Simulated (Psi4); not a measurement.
B₂H₂Cl₂, SMILES BB(Cl)Cl, geometry in Å:

```xyz
6

B     -0.8409     0.1943     0.2711
B      0.7102    -0.1619    -0.2433
Cl     1.9252    -0.6681     0.9327
Cl     1.1527    -0.0393    -1.9457
H     -1.7082    -0.6588     0.3291
H     -1.1550     1.3204     0.6132
```

Unscaled harmonic wavenumbers and double-harmonic intensities, PBE/def2-SVP (dispersion D3(BJ)) with Psi4, at a geometry relaxed at this level, isolated molecule.

Q: Which lines are the most intense, and is the structure a minimum?

A: The most intense lines lie at 828.8 cm⁻¹ (206.9 km/mol), 949.1 cm⁻¹ (62.2 km/mol) and 2588.9 cm⁻¹ (58.8 km/mol). It has no imaginary mode, so it is a minimum.

```csv
cm⁻¹,km/mol
94.9,0.9
254.2,2.3
270.3,0.0
288.5,1.2
513.6,14.4
672.6,1.1
828.8,206.9
949.1,62.2
1007.1,46.5
1139.1,8.3
2509.1,29.6
2588.9,58.8
```

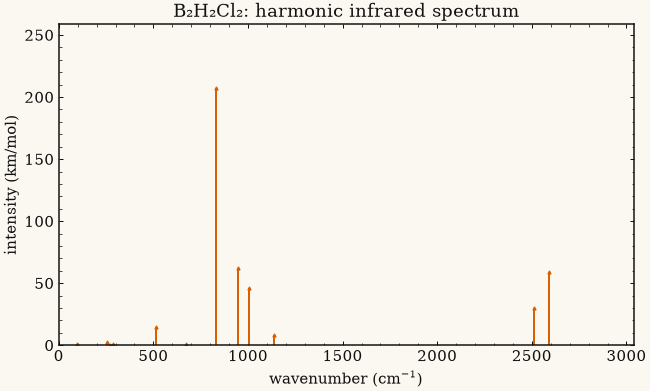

Caveats: double-zeta basis.

Cost: the Psi4 run behind this (6 atoms in its input) took 98 s of wall time on one thread of Intel Xeon 6975P-C (Granite Rapids). The command was `psi4 -n 1 b2cl2h2.inp b2cl2h2.out`. The host was shared with other jobs.
